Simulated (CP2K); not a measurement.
**InHIF (SMILES [F][InH][I]): PM6**

Aim: the energy difference between two shapes of InHIF at PM6, from 2 runs. 

The results are computed with CP2K 2026.2.

5 further runs of the same task are left out: 1 that didn't finish, 4 set aside as unsound or not needed.

**1. The molecule**

InHIF: 4 atoms, total charge 0, spin state singlet. SMILES: `[F][InH][I]`. The shape is that of a PBE0-D4/def2-TZVP optimisation.

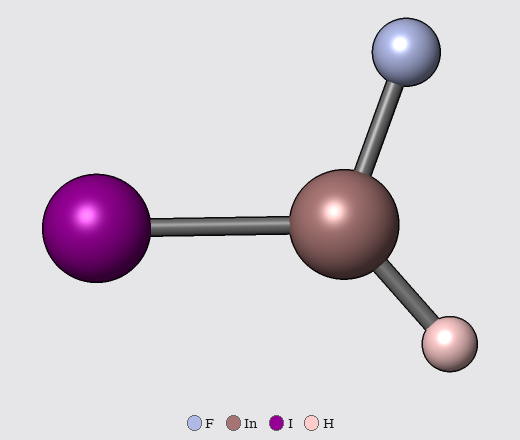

The structure, seen from a chosen angle (fluorine light blue, indium brown, iodine purple, hydrogen pink).

**2. Energy and gradient at PM6**

Contents of job.inp:

```
&global
   project job
   run_type ENERGY_FORCE
   print_level MEDIUM
&end global

&force_eval
   method QUICKSTEP
   &dft
      # Quickstep
      &qs
         method PM6
         eps_default 1.0E-10
         &se
            &coulomb
               cutoff [angstrom] 50
               rc_range [angstrom] 0
            &end coulomb
            &exchange
               cutoff [angstrom] 50
               rc_range [angstrom] 0
            &end exchange
         &end se
      &end qs
      &poisson
         periodic NONE
         poisson_solver ANALYTIC
      &end poisson
      &scf
         scf_guess ATOMIC
         eps_scf 1.0E-07
         max_scf 40
         &ot
            minimizer DIIS
            preconditioner FULL_ALL
         &end ot
         &outer_scf
            eps_scf 1.0E-07
            max_scf 10
         &end outer_scf
      &end scf
      &print
         &moments
            periodic F
            reference COM
            max_moment 1
         &end moments
         &mo_cubes
            nlumo 5
            nhomo -1
            write_cube F
         &end mo_cubes
         &hirshfeld OFF
         &end hirshfeld
      &end print
   &end dft
   # structure
   &subsys
      &cell
         abc 13.6 12.7 12.3
         periodic NONE
      &end cell
      &coord
         F     -1.651000    -0.135900     0.924700
         In    -0.066200     0.157700    -0.163200
         I      1.913800    -1.377100     0.637900
         H     -0.141100     1.295000    -1.419800
      &end coord
      &topology
         &center_coordinates
         &end center_coordinates
      &end topology
   &end subsys
   # extra output
   &print
      &forces ON
      &end forces
   &end print
&end force_eval
```

Started as:

```console
$ OMP_NUM_THREADS=1 cp2k.psmp -i job.inp -o job.out
```

Log (excerpt; [...] marks lines left out):

```text
CP2K| version string:                                       CP2K version 2026.2
[...]
 GLOBAL| Method name                                                        CP2K
[...]
 GLOBAL| Run type                                                   ENERGY_FORCE
[...]
                             - Atoms:                                          4
[...]
                             - Spherical basis functions:                     18
[...]
 Number of electrons:                                                         18
[...]
     1 OT DIIS     0.15E+00    0.0     0.21926872       -27.5595872343 -2.76E+01
[...]
     6 OT DIIS     0.15E+00    0.0     0.00000006       -28.9742342899 -1.91E-12
  *** SCF run converged in     6 steps ***
  Core-core repulsion energy [eV]:                            480.43854555524547
  Core Hamiltonian energy [eV]:                             -1323.13380299377513
  Two-electron integral energy [eV]:                          108.53249245202495
  Electronic energy [eV]:                                   -1268.86755676776261
  Total energy [eV]:                                         -788.42901121251714
  Atomic reference energy [eV]:                               786.83987585107332
  Heat of formation [kcal/mol]:                               -36.64633491741970
[...]
 SE_DIPOLE| Moment [Debye]         -0.77821310      -2.03492762       2.68202244
 SE_DIPOLE| Derivative [a.u.]       0.00000000       0.00000000       0.00000000
 *** WARNING in qs_scf_post_se.F:140 :: Printing of MO cube files not ***
 *** implemented for Semi-Empirical method.                           ***
 ENERGY| Total FORCE_EVAL ( QS ) energy [hartree]            -28.974234289909397
 FORCES| Atomic forces [hartree/bohr]
 FORCES|   Atom     x               y               z               |f|
 FORCES|      1 -1.27657262E-02 -2.57314953E-03  9.00141579E-03   1.58306775E-02
 FORCES|      2  9.71578664E-03 -5.39648603E-02  5.66886002E-02   7.88682449E-02
 FORCES|      3  5.79333516E-03 -3.94513532E-03  1.72554015E-03   7.21833179E-03
 FORCES|      4 -2.74339563E-03  6.04831451E-02 -6.74155562E-02   9.06123296E-02
 FORCES| Sum     2.77555756E-16 -1.11022302E-16  2.77555756E-17
 FORCES| Total atomic force                                       3.00222453E-16
[...]
```

Wall time 1.6 s (1 thread of Intel Xeon Platinum 8488C (Sapphire Rapids), shared host); peak memory 0.19 GiB.

**3. The distorted shape, same level**

Contents of molecule.inp:

```
&GLOBAL
 PROJECT molecule
 RUN_TYPE ENERGY_FORCE
 PRINT_LEVEL MEDIUM
&END GLOBAL

&FORCE_EVAL
 METHOD Quickstep
 &DFT
  # Quickstep
  &QS
   METHOD PM6
   EPS_DEFAULT 1.0E-10
   &SE
    &COULOMB
     CUTOFF [angstrom] 50
     RC_RANGE [angstrom] 0
    &END COULOMB
    &EXCHANGE
     CUTOFF [angstrom] 50
     RC_RANGE [angstrom] 0
    &END EXCHANGE
   &END SE
  &END QS
  # no periodic images
  &POISSON
   PERIODIC NONE
   POISSON_SOLVER ANALYTIC
  &END POISSON
  &SCF
   SCF_GUESS ATOMIC
   EPS_SCF 1.0E-07
   MAX_SCF 40
   &OT
    MINIMIZER DIIS
    PRECONDITIONER FULL_ALL
   &END OT
   &OUTER_SCF
    EPS_SCF 1.0E-07
    MAX_SCF 10
   &END OUTER_SCF
  &END SCF
  # extra output
  &PRINT
   &MOMENTS
    PERIODIC F
    REFERENCE COM
    MAX_MOMENT 1
   &END MOMENTS
   &MO_CUBES
    NLUMO 5
    NHOMO -1
    WRITE_CUBE F
   &END MO_CUBES
   &HIRSHFELD OFF
   &END HIRSHFELD
  &END PRINT
 &END DFT
 # structure
 &SUBSYS
  # vacuum box
  &CELL
   ABC 13.6 12.7 12.2
   PERIODIC NONE
  &END CELL
  &COORD
   F     -1.546732    -0.081881     0.944773
   In    -0.248927     0.107294    -0.120716
   I      2.101725    -1.345034     0.541749
   H     -0.160728     1.343044    -1.295137
  &END COORD
  &TOPOLOGY
   &CENTER_COORDINATES
   &END CENTER_COORDINATES
  &END TOPOLOGY
 &END SUBSYS
 &PRINT
  &FORCES ON
  &END FORCES
 &END PRINT
&END FORCE_EVAL
```

Started as:

```console
$ OMP_NUM_THREADS=1 cp2k.psmp molecule.inp > molecule.out
```

Log (excerpt; [...] marks lines left out):

```text
CP2K| version string:                                       CP2K version 2026.2
[...]
 GLOBAL| Method name                                                        CP2K
[...]
 GLOBAL| Run type                                                   ENERGY_FORCE
[...]
                             - Atoms:                                          4
[...]
                             - Spherical basis functions:                     18
[...]
 Number of electrons:                                                         18
[...]
     1 OT DIIS     0.15E+00    0.0     0.23058447       -27.4199058483 -2.74E+01
[...]
     6 OT DIIS     0.15E+00    0.0     0.00000005       -28.9037790429 -1.29E-12
  *** SCF run converged in     6 steps ***
  Core-core repulsion energy [eV]:                            488.25996842081412
  Core Hamiltonian energy [eV]:                             -1325.28533536696204
  Two-electron integral energy [eV]:                          101.02708100724472
  Electronic energy [eV]:                                   -1274.77179486333966
  Total energy [eV]:                                         -786.51182644252549
  Atomic reference energy [eV]:                               786.83987585107332
  Heat of formation [kcal/mol]:                                 7.56499967641616
[...]
 SE_DIPOLE| Moment [Debye]          1.03162360      -1.98778383       2.62668061
 SE_DIPOLE| Derivative [a.u.]       0.00000000       0.00000000       0.00000000
 *** WARNING in qs_scf_post_se.F:140 :: Printing of MO cube files not ***
 *** implemented for Semi-Empirical method.                           ***
 ENERGY| Total FORCE_EVAL ( QS ) energy [hartree]            -28.903779042939931
 FORCES| Atomic forces [hartree/bohr]
 FORCES|   Atom     x               y               z               |f|
 FORCES|      1 -2.26548931E-01 -3.55598017E-02  1.84349254E-01   2.94233861E-01
 FORCES|      2  2.54823952E-01 -3.81271148E-02 -1.17991008E-01   2.83391605E-01
 FORCES|      3 -2.94448996E-02  1.52126537E-02 -7.58620451E-03   3.39996683E-02
 FORCES|      4  1.16987784E-03  5.84742627E-02 -5.87720406E-02   8.29141771E-02
 FORCES| Sum    -6.59194921E-17 -2.77555756E-17 -1.38777878E-16
 FORCES| Total atomic force                                       1.56125113E-16
[...]
```

It took 1.8 s on 1 thread of Intel Xeon Platinum 8488C (Sapphire Rapids), shared host; peak memory 0.19 GiB.

**4. What came out**

At PM6:

```
                                                  quantity           value
                                 first shape: total energy    -28.97423 Eh
                                first shape: dipole moment          3.46 D
    first shape: heat of formation at this unrelaxed shape  -36.6 kcal/mol
                     first shape: largest force on an atom      4.659 eV/Å
                             distorted shape: total energy    -28.90378 Eh
                            distorted shape: dipole moment          3.45 D
distorted shape: heat of formation at this unrelaxed shape    7.6 kcal/mol
                 distorted shape: largest force on an atom     15.130 eV/Å
                    energy change with the atoms displaced        1.917 eV
```

What this shows: With the atoms displaced the energy rises by 1.92 eV (185 kJ/mol). The first shape isn't relaxed at this level, so the change isn't measured from a minimum. The largest force (first shape) is 4.66 eV/Å: the shape isn't a stationary point for this species at this level.
